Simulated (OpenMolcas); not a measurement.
# Single-point calculation, with input and output: AlClO (charge +1)

- system: AlClO, charge +1, multiplicity 2
- method: CASSCF/STO-3G (OpenMolcas 26.06)

The geometry is that of the parent species in another charge or spin state. The geometry comes from this level: GFN2-xTB.

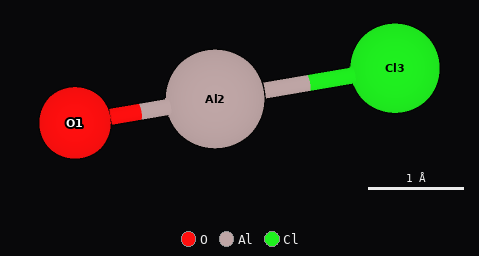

Figure 1. The structure as given in the input (ball-and-stick view, seen at a tilt; atoms are numbered from 1 in the order of the input). Sticks mark near contacts. Bond lengths as drawn: Al–Cl 2.01 Å and Al–O 1.57 Å.

**Summary**

| quantity | value |
| --- | --- |
| outcome | converged |
| total energy | −767.298301 hartree |
| CASSCF energy | −767.298301 hartree |
| basis functions | 23 |
| hardware | 1 thread of Intel Xeon (Sapphire Rapids), 64 GiB of memory available, shared host |
| wall time | 2.3 s |
| peak memory | 0.37 GiB |

**Remarks**

Also noted for this run: an active orbital turned away from the chosen space.

**The input**
```
&GATEWAY
BasLib = $CurrDir
Coord
3
angstrom
O        0.107470       1.694260       0.245960
Al       0.009340       0.147220       0.021380
Cl      -0.116820      -1.841490      -0.267330
Basis = STO-3G
Group = NoSym
&SEWARD
&RASSCF
FileOrb = $CurrDir/step1.RasOrb
Spin = 2
Nactel = 3 0 0
Inactive = 17
Ras2 = 3
OrbListing = Nothing
OrbAppear = Compact
```

Launched with:
```bash
export MOLCAS_MEM=1860
pymolcas step2.inp > step2.log
```

**The program's output**
```
--- Start Module: gateway ---

                                              &GATEWAY

                       available to each process: 1.9 GB of memory, 1 thread

 Basis Set     1 Label: O.STO-3G
 Basis set is read from library:.
 basistype.tbl is not found

 Basis Set     2 Label: AL.STO-3G
 Basis set is read from library:.
 basistype.tbl is not found

 Basis Set     3 Label: CL.STO-3G
 Basis set is read from library:.
 basistype.tbl is not found

++    Symmetry information:
      ---------------------

                    Character Table for C1

                             E
                    a        1  x, y, xy, Rz, z, xz, Ry, yz, Rx, I
--

++    Basis set information:
      ----------------------

      Basis set label: O.STO-3G.........

      Electronic valence basis set:
      ------------------
      Associated Effective Charge   8.000000 au
      Associated Actual Charge      8.000000 au
      Nuclear Model: Point charge

      Shell  nPrim  nBasis  Cartesian Spherical Contaminant
         s       6       2        X
         p       3       1        X

      Basis set label: AL.STO-3G.........

      Electronic valence basis set:
      ------------------
      Associated Effective Charge  13.000000 au
      Associated Actual Charge     13.000000 au
      Nuclear Model: Point charge

      Shell  nPrim  nBasis  Cartesian Spherical Contaminant
         s       9       3        X
         p       6       2        X

      Basis set label: CL.STO-3G.........

      Electronic valence basis set:
      ------------------
      Associated Effective Charge  17.000000 au
      Associated Actual Charge     17.000000 au
      Nuclear Model: Point charge

      Shell  nPrim  nBasis  Cartesian Spherical Contaminant
         s       9       3        X
         p       6       2        X
--

++    Molecular structure info:
      -------------------------

                    ************************************************
                    **** Cartesian Coordinates / bohr, angstrom ****
                    ************************************************

     Center  Label                x              y              z                     x              y              z
        1      O1               0.203089       3.201687       0.464797              0.107470       1.694260       0.245960
        2      AL2              0.017650       0.278205       0.040402              0.009340       0.147220       0.021380
        3      CL3             -0.220758      -3.479912      -0.505180             -0.116820      -1.841490      -0.267330

                    ***************************************
                    *    InterNuclear Distances / bohr    *
                    ***************************************

               1 O1            2 AL2           3 CL3
    1 O1       0.000000
    2 AL2      2.959940        0.000000
    3 CL3      6.764929        3.804989        0.000000

                    *******************************************
                    *    InterNuclear Distances / angstrom    *
                    *******************************************

               1 O1            2 AL2           3 CL3
    1 O1       0.000000
    2 AL2      1.566333        0.000000
    3 CL3      3.579846        2.013514        0.000000
--

            Nuclear Potential Energy            113.32116476 au

--- Stop Module: gateway /rc=_RC_ALL_IS_WELL_ ---

--- Start Module: seward ---

                                              &SEWARD

                       available to each process: 1.9 GB of memory, 1 thread

               SEWARD will generate:
                  Multipole Moment integrals up to order  2
                  Kinetic Energy integrals
                  Nuclear Attraction integrals (point charge)
                  One-Electron Hamiltonian integrals
                  Velocity integrals
                  Orbital angular momentum around ( -0.0513  -0.8079  -0.1173 )
                  Velocity quadrupole around ( -0.0513  -0.8079  -0.1173 )
                  Two-Electron Repulsion integrals

                   Integrals are discarded if absolute value <: 1.00E-14
                   Integral cutoff threshold is set to       <: 1.00E-16

            Nuclear Potential Energy            113.32116476 au

      Basis set specifications :
      Symmetry species         a
      Basis functions           23

--- Stop Module: seward /rc=_RC_ALL_IS_WELL_ ---

--- Start Module: rasscf ---

                                              &RASSCF

                       available to each process: 1.9 GB of memory, 1 thread

      Header of the ONEINT file:
      --------------------------

      OrdInt status: non-squared

      Cartesian coordinates in angstrom:
      -----------------------------------------------------
      No.  Label        X            Y            Z
      -----------------------------------------------------
       1   O1         0.10747000   1.69426000   0.24596000
       2   AL2        0.00934000   0.14722000   0.02138000
       3   CL3       -0.11682000  -1.84149000  -0.26733000
      -----------------------------------------------------
      Nuclear repulsion energy =  113.32116476

++    Wave function specifications:
      -----------------------------

      Number of closed shell electrons          34
      Number of electrons in active shells       3
      Max number of holes in RAS1 space          0
      Max nr of electrons in RAS3 space          0
      Number of inactive orbitals               17
      Number of active orbitals                  3
      Number of secondary orbitals               3
      Spin quantum number                      0.5
      State symmetry                             1
--

++    Orbital specifications:
      -----------------------

      Symmetry species                           1
                                                 a
      Frozen orbitals                            0
      Inactive orbitals                         17
      Active orbitals                            3
      RAS1 orbitals                              0
      RAS2 orbitals                              3
      RAS3 orbitals                              0
      Secondary orbitals                         3
      Deleted orbitals                           0
      Number of basis functions                 23
--

++    CI expansion specifications:
      ----------------------------

      Number of CSFs                             8
      Number of determinants                     9
      Number of root(s) required                 1
      Root chosen for geometry opt.              1
      CI root used                               1

      highest root included in the CI            1
      max. size of the explicit Hamiltonian      8
--

++    Optimization specifications:
      ----------------------------

      RASSCF algorithm: Conventional
      Maximum number of macro iterations       200
      Maximum number of SX iterations          100
      Threshold for RASSCF energy            1.000E-08
      Threshold for max MO rotation          1.000E-01
      Threshold for max BLB element          1.000E-04
      Level shift parameter                  5.000E-01
      Make Quasi-Newton update
--

      The MO-coefficients are taken from the file:
      step1.RasOrb
      Title: RASSCF canonical orbitals for CASPT2

      Total molecular charge    1.00

      ************************************************************************************************************************
      *                                            Wave function control section                                             *
      ************************************************************************************************************************

                                         RASSCF iterations: Energy and convergence statistics
                                         ----------------------------------------------------

          iter iter root      energy       change     param      element    value   shift minimum  type update hh:mm:ss
 Nr of preliminary CI iterations:   1
        1   1    6    1  -767.28837759    0.00E+00  -2.31E-01*  13  20 1 -3.45E-04*  0.25   0.00    SX    NO    0:00:00
        2   1    5    1  -767.28845630   -7.87E-05* -9.90E-02   13  20 1 -3.35E-04*  0.25   0.00    SX    NO    0:00:00
        3   1    5    1  -767.28848940   -3.31E-05*  8.23E-02   13  20 1 -1.99E-04*  0.25   0.00    SX    NO    0:00:00
        4   1    5    1  -767.28851071   -2.13E-05* -6.81E-02   13  20 1 -1.14E-04*  0.25   0.00    SX    NO    0:00:00
        5   1    5    1  -767.28852252   -1.18E-05* -8.33E-02   15  18 1  6.15E-05   0.25   2.50    LS   YES    0:00:00
        6   1    5    1  -767.28853095   -8.43E-06* -6.63E-02   18  21 1  3.64E-05   0.25   1.55    QN   YES    0:00:00
        7   1    5    1  -767.28853413   -3.19E-06* -1.05E-01*  13  20 1  5.63E-05   0.25   1.63    QN   YES    0:00:00
        8   1    6    1  -767.28854765   -1.35E-05* -1.16E-01*  16  18 1  1.65E-04*  0.25   2.50    LS   YES    0:00:00
        9   1    6    1  -767.28857776   -3.01E-05* -1.35E-01*  16  18 1  3.19E-04*  0.25   2.50    SX   YES    0:00:00
       10   1    7    1  -767.28900160   -4.24E-04* -1.26E-01*  16  18 1  1.16E-03*  0.25   2.50    LS   YES    0:00:00
       11   1    8    1  -767.28994418   -9.43E-04* -1.20E-01*  18  23 1 -2.45E-03*  0.25   2.50    LS   YES    0:00:00
       12   1   10    1  -767.29135721   -1.41E-03* -3.87E-01*  18  23 1 -3.90E-03*  0.25   2.50    QN   YES    0:00:00
       13   1   13    1  -767.29134120    1.60E-05*  1.52E-01*  18  23 1 -4.51E-03*  0.25   0.49    QN   YES    0:00:00
       14   1   10    1  -767.29267400   -1.33E-03*  2.72E-01*  13  20 1  7.26E-03*  0.25   2.50    QN   YES    0:00:00
       15   1    8    1  -767.29449860   -1.82E-03* -1.26E-01*  13  20 1  8.27E-03*  0.25   1.43    QN   YES    0:00:00
       16   1    8    1  -767.29569820   -1.20E-03* -1.45E-01*  13  20 1  6.51E-03*  0.25   1.93    QN   YES    0:00:00
       17   1    8    1  -767.29688316   -1.18E-03* -1.54E-01*  13  20 1  3.43E-03*  0.25   2.03    QN   YES    0:00:00
       18   1    8    1  -767.29783432   -9.51E-04* -1.17E-01*  18  21 1 -3.42E-03*  0.25   1.62    QN   YES    0:00:00
       19   1    8    1  -767.29818535   -3.51E-04*  4.57E-02   18  21 1 -4.45E-03*  0.24   1.29    QN   YES    0:00:00
       20   1    7    1  -767.29826367   -7.83E-05*  2.22E-02   18  21 1 -2.88E-03*  0.24   1.33    QN   YES    0:00:00
       21   1    7    1  -767.29828548   -2.18E-05*  1.47E-02   15  20 1 -1.19E-03*  0.24   0.98    QN   YES    0:00:00
       22   1    7    1  -767.29829417   -8.70E-06* -5.14E-03   15  23 1 -5.65E-04*  0.24   1.05    QN   YES    0:00:00
       23   1    6    1  -767.29829777   -3.60E-06* -4.79E-03   15  23 1 -3.61E-04*  0.24   1.94    LS   YES    0:00:00
       24   1    6    1  -767.29829892   -1.15E-06* -2.40E-03   16  20 1  2.68E-04*  0.24   1.03    QN   YES    0:00:00
       25   1    6    1  -767.29829965   -7.35E-07* -3.00E-03   16  20 1  2.31E-04*  0.24   2.26    LS   YES    0:00:00
       26   1    6    1  -767.29829999   -3.39E-07*  2.19E-03   16  20 1  1.84E-04*  0.24   1.02    QN   YES    0:00:00
       27   1    6    1  -767.29830034   -3.47E-07*  1.84E-03   15  23 1  1.71E-04*  0.24   1.84    LS   YES    0:00:00
       28   1    6    1  -767.29830043   -9.10E-08* -9.81E-04   15  23 1  1.82E-04*  0.24   0.99    QN   YES    0:00:00
       29   1    6    1  -767.29830053   -9.43E-08*  5.13E-04   15  23 1  1.07E-04*  0.24   1.37    QN   YES    0:00:00
       30   1    5    1  -767.29830055   -2.79E-08*  1.68E-04   15  20 1  2.90E-05   0.24   1.22    QN   YES    0:00:00
       31   1    5    1  -767.29830056   -3.35E-09   3.93E-05   15  20 1  1.34E-05   0.24   1.39    QN   YES    0:00:00
      Convergence after 31 iterations
       32   1    5    1  -767.29830056   -7.80E-10   3.93E-05   18  21 1  4.19E-06   0.24   1.39    QN   YES    0:00:00

      ************************************************************************************************************************
                                                      Wave function printout:
                       occupation of active orbitals, and spin coupling of open shells (u,d: Spin up or down)
      ************************************************************************************************************************

      Note: transformation to natural orbitals
      has been made, which may change the order of the CSFs.

      printout of CI-coefficients larger than  0.05 for root  1
      energy=    -767.298301
      conf/sym  111     Coeff  Weight
             1  2u0   0.99483 0.98968
             8  0u2   0.10137 0.01028

      Natural orbitals and occupation numbers for root  1
      sym 1:   1.979404   1.000000   0.020596

      ************************************************************************************************************************
      *                                                    Final results                                                     *
      ************************************************************************************************************************

++    Final optimization conditions:
      ------------------------------

      Average CI energy                            -767.29830056
      RASSCF energy for state  1                   -767.29830056
      Super-CI energy                                -0.00000000
      RASSCF energy change                           -0.00000000
      Max change in MO coefficients              -3.673E-05
      Max non-diagonal density matrix element     3.930E-05
      Maximum BLB matrix element                  4.189E-06
      (orbital pair  18,  21 in symmetry   1)
      Norm of electronic gradient            9.017E-06
--

      Final state energy(ies):
      ------------------------

::    RASSCF root number  1 Total energy:   -767.29830056
      Von Neumann Entropy (Root   1) =  0.58276

      Mulliken population analysis for root number:  1
      -----------------------------------------------

++    Molecular charges:
      ------------------

      Mulliken charges per centre
      ---------------------------

                O1      AL2     CL3
      Total    8.2211 11.5751 17.2038

      N-E     -0.2211  1.4249 -0.2038

      Total electronic charge=   37.000000

      Total            charge=    1.000000
--

      Expectation values of various properties for root number:  1
      -----------------------------------------------------------

++    Molecular properties:
      ---------------------

      Charge (e):
                      =    1.0000
      Dipole Moment (debye):
      Origin of the operator (angstrom)=   -0.0271   -0.4275   -0.0621
                   X=  2.0533E-01               Y=  3.2362E+00               Z=  4.6985E-01           Total=  3.2766E+00
      Center of Charge (angstrom)
                     X=    0.01562568               Y=    0.24624305               Z=    0.03575994
      Quadrupole Moment (debye*angstrom):
      Origin of the operator (angstrom)=   -0.0271   -0.4275   -0.0621
                  XX= -2.1441E+01              XY= -3.8596E-01              XZ=  7.3328E-02              YY= -2.7190E+01
                  YZ= -9.8571E-01              ZZ= -2.0600E+01
      In traceless form (debye*angstrom)
                  XX=  2.4539E+00              XY= -5.7895E-01              XZ=  1.0999E-01              YY= -6.1699E+00
                  YZ= -1.4786E+00              ZZ=  3.7161E+00
--

      Mulliken spin population analysis for root number:  1
      ---------------------------------------------------

++    Molecular charges:
      ------------------

      Mulliken spin population per centre
      ---------------------------

                O1      AL2     CL3
      Total    0.9515  0.0508 -0.0023

      Total electronic spin=    1.000000
--

      Average orbitals are written to the RASORB file
      Natural orbitals for root   1 are written to the RASORB.1 file
      Spin density orbitals for root   1 are written to the SPDORB.1 file

--- Stop Module: rasscf /rc=_RC_ALL_IS_WELL_ ---
--- Module rasscf spent 1 second ---

.##################.
.# Happy landing! #.
.##################.

    Timing: Wall=2.08 User=1.57 System=0.37
```
